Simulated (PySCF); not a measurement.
System: C₆H₁₅PS (SMILES CCP(CC)CSC).

Input

```
{"job": {"kind": "nmr", "xc": "PBE0", "basis": "pcSseg-1"}, "charge": 0, "multiplicity": 1}
C     -2.227591     1.921699    -0.364287
C     -1.080644     1.457185     0.522777
P      0.231446     0.562254    -0.454729
C     -0.623773    -1.031452    -0.903966
C     -1.367870    -1.798475     0.180334
C      1.215665    -0.007892     1.030440
S      2.411043    -1.313706     0.622262
C      3.468688    -0.377743    -0.510707
H     -1.850569     2.522471    -1.189682
H     -2.929994     2.524657     0.208730
H     -2.765337     1.072028    -0.779632
H     -0.587039     2.325379     0.970878
H     -1.448484     0.826032     1.335932
H     -1.303078    -0.780854    -1.724866
H      0.162023    -1.667539    -1.324121
H     -0.686911    -2.128734     0.960963
H     -2.158385    -1.200119     0.627340
H     -1.825598    -2.683701    -0.258280
H      0.569423    -0.416298     1.807973
H      1.768780     0.841654     1.438366
H      3.934087     0.444755     0.026044
H      4.225856    -1.061771    -0.878788
H      2.863511    -0.002843    -1.332903
```

Command:

```sh
OMP_NUM_THREADS=1 python probes_run.py task.json out
```

Geometry: GFN2-xTB.

Method: PBE0/pcSseg-1, SCF density, gas phase, non-relativistic in PySCF.

### What will maps of the electron density and electron localisation function show?

C–C (1.52 Å): ρ is about 1.6 e/Å³ halfway; the ELF peaks at about 0.95 between the atoms (a covalent bond).
C–S (1.81 Å): ρ at the midpoint is about 1.2 e/Å³; the ELF peaks at about 0.90 between the atoms, as expected for a shared electron pair.
C–H (1.09 Å): the density is about 1.9 e/Å³ at the midpoint; the ELF climbs to about 1 towards the hydrogen, as it does in any bond to H (a covalent bond by its length).

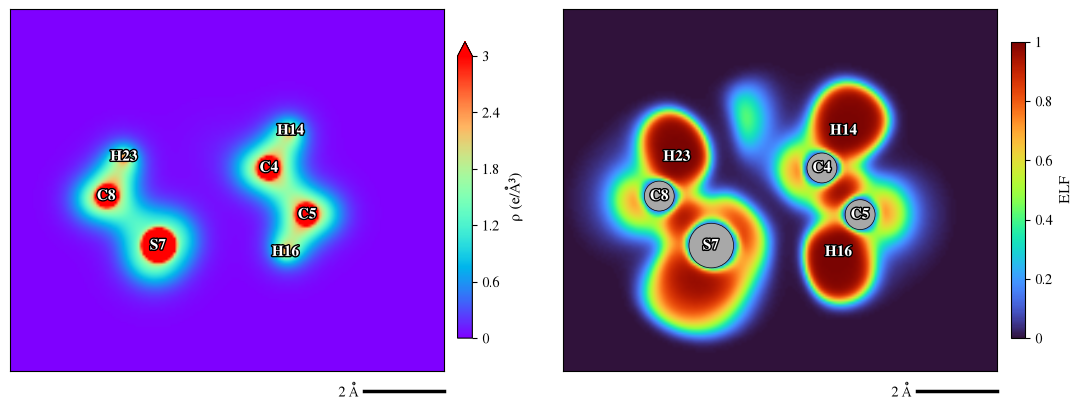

Computed electron density and electron localisation function on the plane of atoms S7, C8 and H23, in this order. Grey discs cover the atomic cores in the ELF map. 

Timing: the PBE0/pcSseg-1 NMR shielding run behind this (23 atoms in its input) took 55 s of wall time on one thread of Intel Xeon Platinum 8488C, with a peak memory of 1.1 GiB. The host was shared, so the time is rough.
